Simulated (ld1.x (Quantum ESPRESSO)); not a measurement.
# Rh: pseudopotential generation

- system: rhodium (Rh, Z = 45), core [Ar] 3d10, reference valence 4s2 4p6 4d8 5s1 5p0, valence charge 17.
- method: ultrasoft potential, PBEsol, scalar-relativistic, made with ld1.x (Quantum ESPRESSO) 7.5

**Input file**
```
 &input
   title='Rh', zed=45., rel=1, dft='PBESOL', iswitch=3,
   config='[Kr] 4d8 5s1 5p0',
   nld=3, rlderiv=2.25, eminld=-8.0, emaxld=5.0, deld=0.04
 /
 &inputp
   pseudotype=3, tm=.true., lloc=-1, rcloc=1.80,
   nlcc=.false.,
   file_pseudopw='Rh.UPF', file_wfcaegen='ae.wfc', file_wfcncgen='nc.wfc', file_beta='beta', file_chi='chi', file_wfcusgen='us.wfc'
 /
6
4S  1  0   2.00   0.00  1.60  1.70  0.0
5S  2  0   1.00   0.00  1.60  1.70  0.0
4P  2  1   6.00   0.00  1.45  1.70  0.0
5P  3  1   0.00   0.00  1.45  1.70  0.0
4D  3  2   8.00   0.00  1.95  2.05  0.0
4D  3  2   0.00   1.05  1.95  2.05  0.0
 &test
   configts(1)='4s2 4p6 4d8 5s1 5p0'
 /
```

Hardware: 1 CPU thread, shared host.

Command:
```bash
ld1.x < Rh.in > Rh.out
```

**Log**
```
     Program LD1 v.7.5
     --------------------------- All-electron run ----------------------------

     Rh
     scalar relativistic calculation

     atomic number is 45.00
     dft =PBESOL   lsd =0 sic =0 latt =0  beta=0.20 tr2=1.0E-14
     Exchange-correlation= PBESOL
                           (   1   4  10   8   0   0   0)
     mesh =1233 r(mesh) =  98.82371 a.u. xmin = -7.00 dx = 0.01250
     1 Ry =  13.60569312 eV, c = 137.03599908

     n l     nl                  e(Ry)          e(Ha)          e(eV)
     1 0     1S 1( 2.00)     -1692.3408      -846.1704    -23025.4701
     2 0     2S 1( 2.00)      -245.3642      -122.6821     -3338.3503
     2 1     2P 1( 6.00)      -219.9373      -109.9687     -2992.3997
     3 0     3S 1( 2.00)       -43.8263       -21.9132      -596.2872
     3 1     3P 1( 6.00)       -35.4688       -17.7344      -482.5769
     4 0     4S 1( 2.00)        -6.0585        -3.0293       -82.4302
     4 1     4P 1( 6.00)        -3.7028        -1.8514       -50.3791
     3 2     3D 1(10.00)       -22.0950       -11.0475      -300.6180
     4 2     4D 1( 8.00)        -0.4375        -0.2188        -5.9529
     5 0     5S 1( 1.00)        -0.3179        -0.1589        -4.3251
     5 1     5P 1( 0.00)        -0.0585        -0.0292        -0.7959

     final scf error:  1.1E-15 reached in  31 iterations

     Etot =   -9563.456827 Ry,   -4781.728413 Ha, -130117.458778 eV

     Ekin =    9903.751052 Ry,    4951.875526 Ha,  134747.397586 eV
     Encl =  -23089.370755 Ry,  -11544.685378 Ha, -314146.892897 eV
     Eh   =    3894.323466 Ry,    1947.161733 Ha,   52984.969997 eV
     Exc  =    -272.160590 Ry,    -136.080295 Ha,   -3702.933464 eV

     normalization and overlap integrals

     s(1S/1S) =  1.000000  <r> =   0.0326  <r2> =    0.0014  r(max) =   0.0211
     s(2S/2S) =  1.000000  <r> =   0.1420  <r2> =    0.0238  r(max) =   0.1201
     s(2P/2P) =  1.000000  <r> =   0.1237  <r2> =    0.0187  r(max) =   0.0959
     s(3S/3S) =  1.000000  <r> =   0.3909  <r2> =    0.1749  r(max) =   0.3520
     s(3P/3P) =  1.000000  <r> =   0.3907  <r2> =    0.1774  r(max) =   0.3433
     s(4S/4S) =  1.000000  <r> =   0.9800  <r2> =    1.0893  r(max) =   0.8766
     s(4P/4P) =  1.000000  <r> =   1.0819  <r2> =    1.3439  r(max) =   0.9449
     s(3D/3D) =  1.000000  <r> =   0.3705  <r2> =    0.1641  r(max) =   0.2918
     s(4D/4D) =  1.000000  <r> =   1.5931  <r2> =    3.1778  r(max) =   1.1541
     s(5S/5S) =  1.000000  <r> =   3.2747  <r2> =   12.4536  r(max) =   2.6336
     s(5P/5P) =  1.000000  <r> =   5.2780  <r2> =   33.9225  r(max) =   3.8318

     ------------------------ End of All-electron run ------------------------

     --------------------- Generating US pseudopotential ---------------------

      Generating local potential from pseudized AE potential:
      Matching radius rcloc =   1.8000

      Local pseudo, rcloc= 1.810 Estimated cut-off energy=     7.73 Ry

      Wfc   4S  rcut= 1.597  Using Troullier-Martins method
      Wfc-us  4S rcutus= 1.679  Estimated cut-off energy=    19.79 Ry

      Wfc   5S  rcut= 1.597  Using Troullier-Martins method
      Wfc-us  5S rcutus= 1.679  Estimated cut-off energy=    40.18 Ry

      Wfc   4P  rcut= 1.445  Using Troullier-Martins method
      Wfc-us  4P rcutus= 1.679  Estimated cut-off energy=    30.10 Ry

      Wfc   5P  rcut= 1.445  Using Troullier-Martins method
      Wfc-us  5P rcutus= 1.679  Estimated cut-off energy=    55.08 Ry

      Wfc   4D  rcut= 1.951  Using Troullier-Martins method
      Wfc-us  4D rcutus= 2.051  Estimated cut-off energy=    27.74 Ry

      Wfc   4D  rcut= 1.951  Using Troullier-Martins method
      Wfc-us  4D rcutus= 2.051  Estimated cut-off energy=    46.57 Ry

       Warning: n=1, l=0 expected 0 nodes, found 1
       Setting wfc to zero for this iteration
       (This warning will only be printed once per wavefunction)

       Zero norm: self consistency problem; state:  1 (l=  0, j=0.0)

     ------------------- End of pseudopotential generation -------------------

     --------------------------- All-electron run ----------------------------

     Rh
     scalar relativistic calculation

     atomic number is 45.00
     dft =PBESOL   lsd =0 sic =0 latt =0  beta=0.20 tr2=1.0E-14
     Exchange-correlation= PBESOL
                           (   1   4  10   8   0   0   0)
     mesh =1233 r(mesh) =  98.82371 a.u. xmin = -7.00 dx = 0.01250
     1 Ry =  13.60569312 eV, c = 137.03599908

     n l     nl                  e(Ry)          e(Ha)          e(eV)
     1 0     1S 1( 2.00)     -1692.3408      -846.1704    -23025.4701
     2 0     2S 1( 2.00)      -245.3642      -122.6821     -3338.3503
     2 1     2P 1( 6.00)      -219.9373      -109.9687     -2992.3997
     3 0     3S 1( 2.00)       -43.8263       -21.9132      -596.2872
     3 1     3P 1( 6.00)       -35.4688       -17.7344      -482.5769
     4 0     4S 1( 2.00)        -6.0585        -3.0293       -82.4302
     4 1     4P 1( 6.00)        -3.7028        -1.8514       -50.3791
     3 2     3D 1(10.00)       -22.0950       -11.0475      -300.6180
     4 2     4D 1( 8.00)        -0.4375        -0.2188        -5.9529
     5 0     5S 1( 1.00)        -0.3179        -0.1589        -4.3251
     5 1     5P 1( 0.00)        -0.0585        -0.0292        -0.7959

     final scf error:  1.1E-15 reached in  31 iterations

     Etot =   -9563.456827 Ry,   -4781.728413 Ha, -130117.458778 eV

     Ekin =    9903.751052 Ry,    4951.875526 Ha,  134747.397586 eV
     Encl =  -23089.370755 Ry,  -11544.685378 Ha, -314146.892897 eV
     Eh   =    3894.323466 Ry,    1947.161733 Ha,   52984.969997 eV
     Exc  =    -272.160590 Ry,    -136.080295 Ha,   -3702.933464 eV

     normalization and overlap integrals

     s(1S/1S) =  1.000000  <r> =   0.0326  <r2> =    0.0014  r(max) =   0.0211
     s(2S/2S) =  1.000000  <r> =   0.1420  <r2> =    0.0238  r(max) =   0.1201
     s(2P/2P) =  1.000000  <r> =   0.1237  <r2> =    0.0187  r(max) =   0.0959
     s(3S/3S) =  1.000000  <r> =   0.3909  <r2> =    0.1749  r(max) =   0.3520
     s(3P/3P) =  1.000000  <r> =   0.3907  <r2> =    0.1774  r(max) =   0.3433
     s(4S/4S) =  1.000000  <r> =   0.9800  <r2> =    1.0893  r(max) =   0.8766
     s(4P/4P) =  1.000000  <r> =   1.0819  <r2> =    1.3439  r(max) =   0.9449
     s(3D/3D) =  1.000000  <r> =   0.3705  <r2> =    0.1641  r(max) =   0.2918
     s(4D/4D) =  1.000000  <r> =   1.5931  <r2> =    3.1778  r(max) =   1.1541
     s(5S/5S) =  1.000000  <r> =   3.2747  <r2> =   12.4536  r(max) =   2.6336
     s(5P/5P) =  1.000000  <r> =   5.2780  <r2> =   33.9225  r(max) =   3.8318

     ------------------------ End of All-electron run ------------------------

     Computing logarithmic derivative in   2.25265

       Warning: n=2, l=0 expected 1 nodes, found 2
       Setting wfc to zero for this iteration
       (This warning will only be printed once per wavefunction)

       Zero norm: self consistency problem; state:  4 (l=  0, j=0.0)
       Zero norm: self consistency problem; state:  1 (l=  0, j=0.0)
       Zero norm: self consistency problem; state:  4 (l=  0, j=0.0)

       Warning: n=2, l=1 expected 0 nodes, found 1
       Setting wfc to zero for this iteration
       (This warning will only be printed once per wavefunction)

       Zero norm: self consistency problem; state:  2 (l=  1, j=0.0)

       Warning: n=3, l=2 expected 0 nodes, found 1
       Setting wfc to zero for this iteration
       (This warning will only be printed once per wavefunction)

       Zero norm: self consistency problem; state:  3 (l=  2, j=0.0)

 %%%%%%%%%%%%%%%%%%%%%%%%%%%%%%%%%%%%%%%%%%%%%%%%%%%%%%%%%%%%%%%%%%%%%%%%%%%%%%
     Error in routine chargeps (1):
     negative rho
 %%%%%%%%%%%%%%%%%%%%%%%%%%%%%%%%%%%%%%%%%%%%%%%%%%%%%%%%%%%%%%%%%%%%%%%%%%%%%%

     stopping ...
```

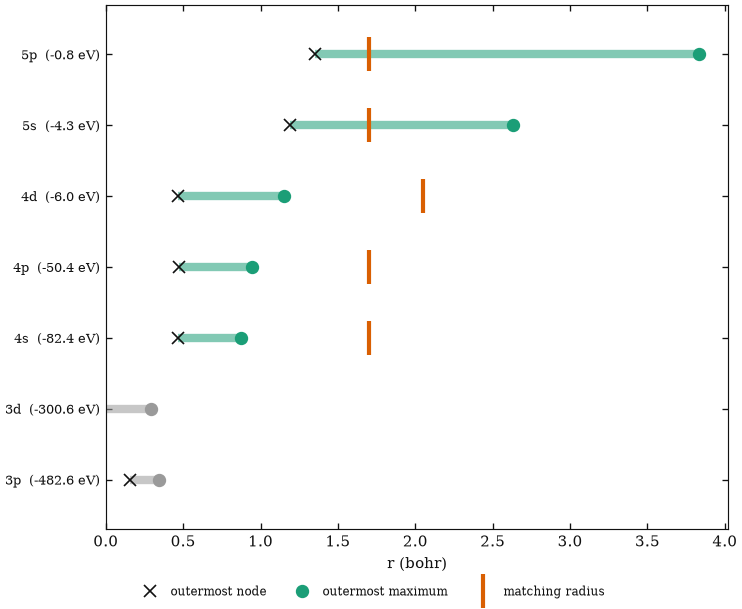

Figure 1. Outer shells of the all-electron reference atom: each bar runs from the outermost node (or the nucleus) to the outermost maximum of u(r); the tick is the radius chosen for the pseudo-wave. Shells without a tick have no pseudo-wave of their own. Levels, nodes and maxima are from ld1.x, scalar-relativistic.

- Radii against the shells: 4s: 1.70 bohr, outside the maximum; 4p: 1.70 bohr, outside the maximum; 4d: 2.05 bohr, outside the maximum; 5s: 1.70 bohr, between node and maximum; 5p: 1.70 bohr, between node and maximum.

**Outcome**

- outcome: ended with an error
- wall time: 0.63 s

**Diagnosis**

The generator stopped with the message “chargeps: negative rho”. In words: the spherical valence density built from the smooth waves and the augmentation charge turned negative at some radius.
